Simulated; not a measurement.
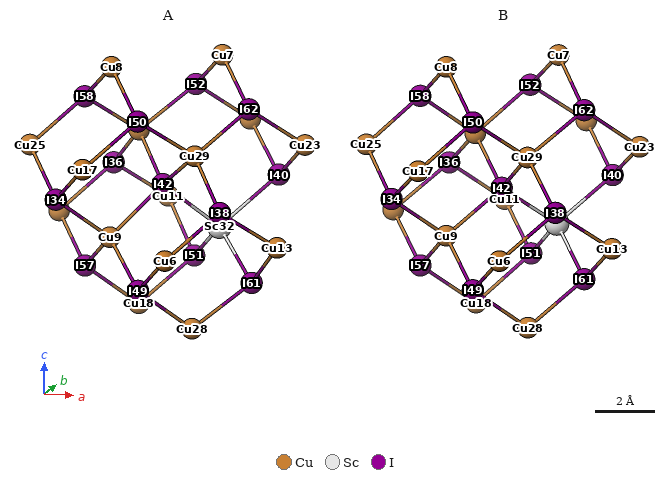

Two geometries of a defect cell of composition Cu$_{31}$ScI$_{32}$ (cell charge +2), drawn at one scale. One is the start of a relaxation, the other its converged end. The picture is a ball-and-stick view of the atoms within 5.8 Å of the atom that moves most (axes of the cell of the calculation (origin shifted)), seen slightly off an axis.

Method: DFT, PBEsol, PAW, plane waves. Settings: plane-wave cutoff 420 eV; k-point mesh 1 × 1 × 1; mesh shifted by (0.25, 0.25, 0.25); no spin polarisation; atoms relaxed in a fixed cell; force threshold 0.03 eV/Å; at most 80 steps.

> Which geometry has the lower energy?

Structure A is the relaxed one. The energy falls by 0.789 eV per cell of the calculation in 5 geometry steps. Largest force component: 1 eV/Å at the start, 0.0064 eV/Å at the end. The atom that moves furthest is an I atom (0.20 Å roughly along [−2 −1 2]). By element the largest moves are I 0.20 Å, Cu 0.16 Å, Sc 0.14 Å. The lattice vectors keep their values. Near-neighbour distances that change, for instance: I–Sc 2.577 → 2.761 Å, I–Sc 2.587 → 2.746 Å, Cu–I 2.518 → 2.644 Å, I–Sc 2.630 → 2.746 Å. Bond angles that change, for instance: Cu–I–Sc 110.2° → 102.0°, I–Cu–I 110.1° → 102.6°, I–Cu–I 108.7° → 102.6°.

Limits of the set-up: the cell is charged, on a uniform background, and energies carry no finite-size correction.

The PBEsol relaxation behind this (64 atoms in its input) took 7.9 s on one NVIDIA GB200 GPU, with 8 threads of Arm Neoverse V2. Launch command: `dft run in.yaml --threads 8 --pin off --max-ram 118750MiB --runs-dir r --events-out ev --progress --plain --backend cuda --devices 0, --max-vram 170GiB`. The host was shared with other jobs. The program was a development build.
